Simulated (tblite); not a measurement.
# Frequency calculation, with input and output: C₄H₁₅FSi₃

- system: C₄H₁₅FSi₃, SMILES CC(C)C[SiH2][SiH2][SiH2]F
- method: GFN2-xTB harmonic vibrations, gas phase (tblite 0.8.0)

It belongs to a series of runs on one base structure; here: H on C replaced by CH3.

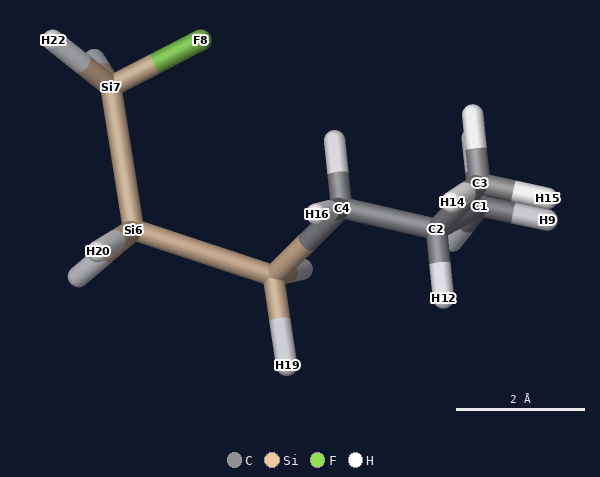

The input geometry (stick view, seen at a tilt; atoms are numbered from 1 in the order of the input).

Results in brief:

| quantity | value |
| --- | --- |
| outcome | converged |
| total energy | −712.4249 eV |
| zero-point energy | 108.1760 kcal/mol |
| hardware | 1 CPU thread, shared host |
| wall time | 1.1 s |
| peak memory | 0.18 GiB |

Input:
```
{"job": {"kind": "ir", "xc": "GFN2-xTB", "basis": "xTB"}, "charge": 0, "multiplicity": 1}
C     -1.858238    -1.172488     1.390841
C     -1.923336    -0.367532     0.097230
C     -2.908547     0.790786     0.255732
C     -0.542658     0.162036    -0.294968
Si     0.717650    -1.141803    -0.878650
Si     2.691632    -0.044826    -1.429644
Si     3.586349     1.316848     0.209010
F      2.344278     1.730717     1.167179
H     -2.849691    -1.521677     1.672179
H     -1.210799    -2.037687     1.276717
H     -1.470553    -0.554770     2.198658
H     -2.289696    -1.022367    -0.702059
H     -2.563741     1.475644     1.028081
H     -3.005926     1.345025    -0.675790
H     -3.892742     0.422450     0.538446
H     -0.671270     0.886280    -1.104934
H     -0.130601     0.721732     0.547848
H      0.969136    -2.140099     0.173706
H      0.104896    -1.890934    -1.988931
H      2.531220     0.757814    -2.656808
H      3.733189    -1.015404    -1.808003
H      4.124957     2.621452    -0.168084
H      4.509739     0.705787     1.162323
```

The first line tells a small driver script what to run in tblite; the rest is the geometry in Å.

Launched with:
```bash
OMP_NUM_THREADS=1 python <driver script> task.json out
```

Output:
```
mode    cm-1     km/mol
  1      12.2      0.25
  2      14.6      1.53
  3      28.5      0.20
  4      60.0      0.44
  5      85.9      0.82
  6      95.1      1.64
  7     170.8      7.89
  8     203.0      3.62
  9     212.3      1.81
 10     236.3      0.04
 11     320.7     32.72
 12     335.4     15.51
 13     368.5      9.25
 14     385.2      0.58
 15     397.8     17.63
 16     429.1      8.52
 17     439.7      3.60
 18     499.2     25.62
 19     554.7      0.86
 20     563.3      8.07
 21     599.3     37.10
 22     613.7    842.58
 23     687.0    116.94
 24     720.2    283.46
 25     749.1      5.84
 26     777.1     31.52
 27     782.9    210.19
 28     799.1    269.93
 29     810.9    250.42
 30     843.1    146.76
 31     891.3     13.13
 32     947.5      0.96
 33     984.4      0.65
 34     992.1      2.99
 35    1065.3     15.81
 36    1132.2     12.05
 37    1186.7     21.26
 38    1226.7      4.29
 39    1266.6      4.95
 40    1336.4      5.42
 41    1343.0     20.29
 42    1408.9      6.31
 43    1422.1      2.72
 44    1476.6      0.10
 45    1498.1      0.70
 46    1501.4      1.59
 47    1506.8      1.78
 48    1511.7      3.95
 49    2136.4    135.86
 50    2156.7    318.04
 51    2165.1    483.89
 52    2178.5    197.66
 53    2251.8    501.11
 54    2278.9    193.39
 55    2918.3     42.46
 56    2942.0     48.56
 57    2971.7     30.15
 58    3021.0     22.15
 59    3022.3      3.08
 60    3026.6    101.33
 61    3029.4     39.87
 62    3032.5     56.81
 63    3046.3     35.45
```

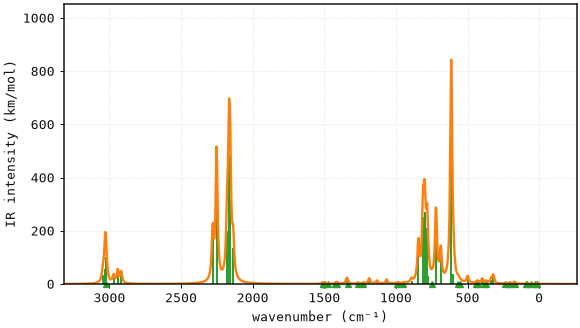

Harmonic infrared spectrum, unscaled: sticks (degenerate modes added up, dark ones marked on the axis) with a Lorentzian envelope of 16 cm⁻¹ full width, scaled to the tallest stick. 63 modes from 12 to 3046 cm⁻¹, none imaginary. The strongest line is at 614 cm⁻¹ (843 km/mol).

Hardware: one thread of Arm Neoverse V2. The machine was shared with other jobs.
